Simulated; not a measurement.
## Single-point calculation of CNiO$_{2}$

The run: single-point calculation of CNiO$_{2}$. Method and program: RKS PBE-D4/def2-TZVPPD.

The geometry comes from this level: PBE0-D4/def2-TZVPPD.

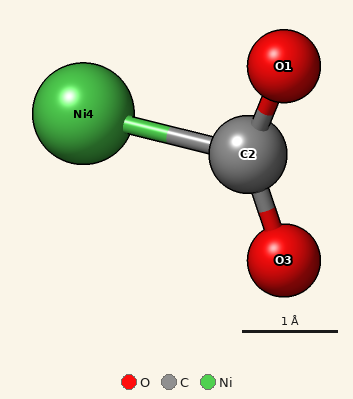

Figure 1. The structure (ball-and-stick view, seen at a tilt; atoms are numbered from 1 in the order of the input). Sticks mark near contacts.

Summary:

- outcome: converged
- total energy: −46164.7051 eV
- mean-field energy: −46164.6119 eV
- SCF solution under orbital rotations: stable
- hardware: 4 threads of Intel Xeon @ 2.50GHz (Skylake/Cascade Lake), 189 GiB of memory available, shared host
- wall time: 23 s (CPU time 69 s)
- peak memory: 0.41 GiB

The input:
```yaml
crystal:
  periodic: [false, false, false]
  atoms:
    - { symbol: O, position_ang: [-1.45898609, -0.76993413, 0.33996694] }
    - { symbol: C, position_ang: [-0.93055331, 0.19895586, -0.18069747] }
    - { symbol: O, position_ang: [-1.26372822, 1.20573923, -0.78440058] }
    - { symbol: Ni, position_ang: [1.04313762, 0.11211904, 0.00954111] }
basis:
  gaussian: { orbitals: def2-TZVPPD.json }
hamiltonian:
  xc: pbe
  dispersion: d4
```

Run as:
```bash
dft run input.yaml --threads 4 --pin off --max-ram 10240MiB --backend cpu --events-out ev --progress --plain --runs-dir out
```

What the program printed:
```
Engine: dft, x86_64-unknown-linux-gnu
Functional definition: PBE
  parameter kappa = 0.804
  parameter beta = 0.06672455060314922
  exchange = pbe_x(kappa = kappa, mu = beta*pi^2/3)
  correlation = pbe_c(beta = beta)
1028 factors; their error is unknown
mean field evaluation 1: about -46153.9975 eV, gradient 9.4e1 eV
mean field evaluation 2: about -45694.1943 eV, gradient 5.1e2 eV
mean field evaluation 4: about -46162.1438 eV, gradient 4.2e1 eV
mean field evaluation 8: about -46163.8080 eV, gradient 2.6e1 eV
mean field evaluation 16: about -46164.6337 eV, gradient 9.1e-3 eV
mean field evaluation 32: about -46161.2303 eV, gradient 4.0e-4 eV
mean field evaluation 64: about -46161.0564 eV, gradient 7.0e-1 eV
mean field evaluation 96: about -46163.9033 eV, gradient 1.9e1 eV
mean field evaluation 128: about -46161.7434 eV, gradient 3.1e1 eV
mean field -46164.61181100 eV, -1696.5181925566 hartree, gradient 1.0e-5 eV, S^2 0.000000; 9 other end points of the search recorded, 0 dependent functions left out
reference -46164.61186252 eV, -1696.5181944498 hartree; 25, 25 occupied and 159, 159 virtual orbitals, 1028 factors
Total energy: -46164.70506197 eV, -1696.5216194664 hartree
```
